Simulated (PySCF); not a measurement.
# Run report: CF2GeO, frequency calculation

The run: frequency calculation of CF2GeO. Method and program: PBE0-D3(BJ)/def2-SVPD harmonic vibrations by differences of gradients, gas phase (PySCF 2.14.0).

The geometry comes from this level: PBE0-D3(BJ)/def2-SVPD.

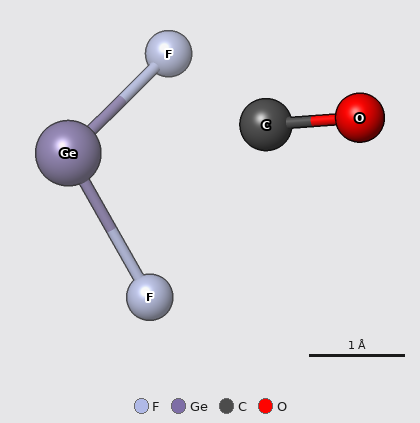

Figure 1. The input geometry (ball-and-stick view, seen at a tilt). Sticks mark near contacts. Bond lengths as drawn: C–O 1.12 Å and F–Ge 1.78 Å.

## Results in brief

```tsv
quantity	value
outcome	converged
total energy	−2389.024001 hartree
hardware	1 CPU thread, shared host
wall time	3.3 min
peak memory	0.6 GiB
```

## Input file
```
{"job": {"kind": "irdft", "xc": "PBE0", "basis": "def2-SVPD", "disp": "d3bj", "grid": 2}, "charge": 0, "multiplicity": 1, "parts": [{"atoms": "0-2", "charge": 0, "multiplicity": 1}, {"atoms": "3-4", "charge": 0, "multiplicity": 1}]}
F     -0.990573     0.045057    -0.986184
Ge     0.588320    -0.374220    -0.291281
F      0.100508    -0.234303     1.409963
C      0.761847     2.391561    -0.032803
O      0.601406     3.482582     0.188127
```

The first line tells a small driver script what to run in PySCF; the rest is the geometry in Å.

Launched with:
```bash
OMP_NUM_THREADS=1 python <driver script> task.json out
```

## What the program printed
```
coarse grid: 28376 points
cycle   1  E = -2388.8361952564  dE = -3.456e-01  |g| = 1.006e+00  |ddm| = 2.805e+00
cycle   2  E = -2388.0942550119  dE =  7.419e-01  |g| = 2.282e+00  |ddm| = 2.507e+00
cycle   3  E = -2389.0213423402  dE = -9.271e-01  |g| = 1.355e-01  |ddm| = 1.543e+00
cycle   4  E = -2389.0220814055  dE = -7.391e-04  |g| = 1.049e-01  |ddm| = 1.640e-01
cycle   5  E = -2389.0238529127  dE = -1.772e-03  |g| = 3.046e-02  |ddm| = 8.242e-02
cycle   6  E = -2389.0239990839  dE = -1.462e-04  |g| = 2.407e-03  |ddm| = 2.184e-02
cycle   7  E = -2389.0240003248  dE = -1.241e-06  |g| = 3.071e-04  |ddm| = 2.833e-03
final grid: 58664 points
cycle   8  E = -2389.0240008948  dE = -4.924e-08  |g| = 2.530e-04  |ddm| = 1.214e-03
cycle   9  E = -2389.0240008902  dE =  4.597e-09  |g| = 3.131e-04  |ddm| = 5.308e-04
cycle  10  E = -2389.0240009043  dE = -1.414e-08  |g| = 9.794e-05  |ddm| = 2.825e-04
cycle  11  E = -2389.0240009061  dE = -1.784e-09  |g| = 1.673e-05  |ddm| = 7.531e-05
cycle  12  E = -2389.0240009062  dE = -3.638e-11  |g| = 6.396e-06  |ddm| = 1.526e-05
```

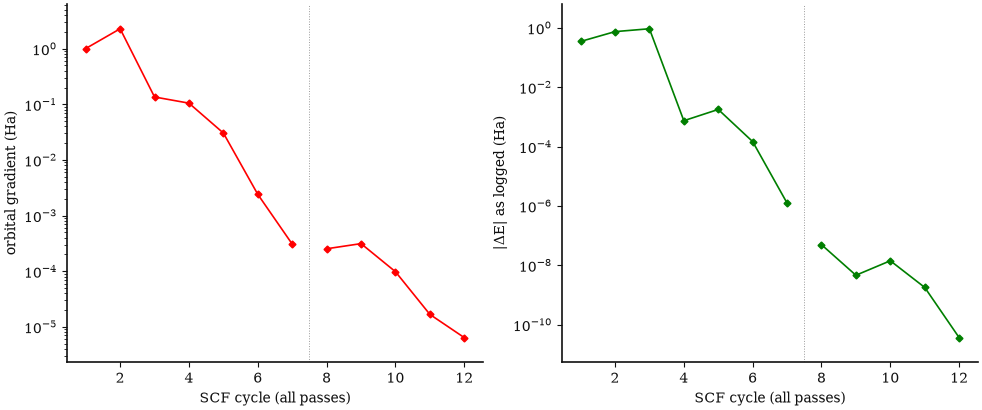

Figure 2. Convergence of the self-consistent field: orbital gradient and size of the energy change against the SCF cycle. The dotted line marks the change from a coarse to the final integration grid. The first 7 cycles use a coarse grid, the final grid takes over at cycle 8, and the field converges after 12 cycles in all.

```
converged SCF energy = -2389.0240009062

mode    cm-1     km/mol
  1      46.0      1.72
  2      53.8      2.04
  3      97.3     19.23
  4     180.3      1.47
  5     181.8      7.96
  6     255.5     10.83
  7     626.8    130.09
  8     652.2     96.17
  9    2300.9     72.62
```

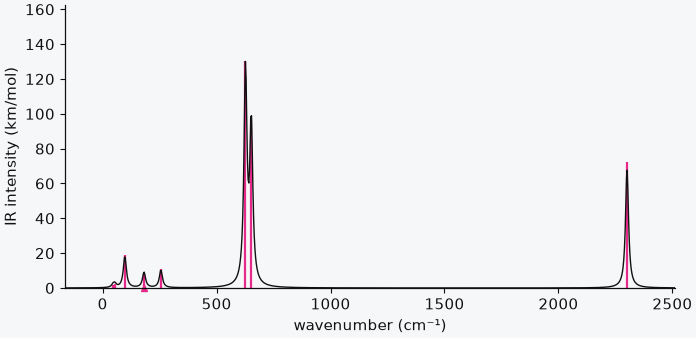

Figure 3. Harmonic infrared spectrum, unscaled: sticks (degenerate modes added up, dark ones marked on the axis) with a Lorentzian envelope of 16 cm⁻¹ full width, scaled to the tallest stick. 9 modes from 46 to 2301 cm⁻¹, none imaginary. The strongest line is at 627 cm⁻¹ (130 km/mol). All modes, in cm⁻¹ (km/mol): 46 (1.7), 54 (2.0), 97 (19.2), 180 (1.5), 182 (8.0), 256 (10.8), 627 (130), 652 (96), 2301 (73).

Hardware: one thread of Arm Neoverse V2. The machine was shared with other jobs.
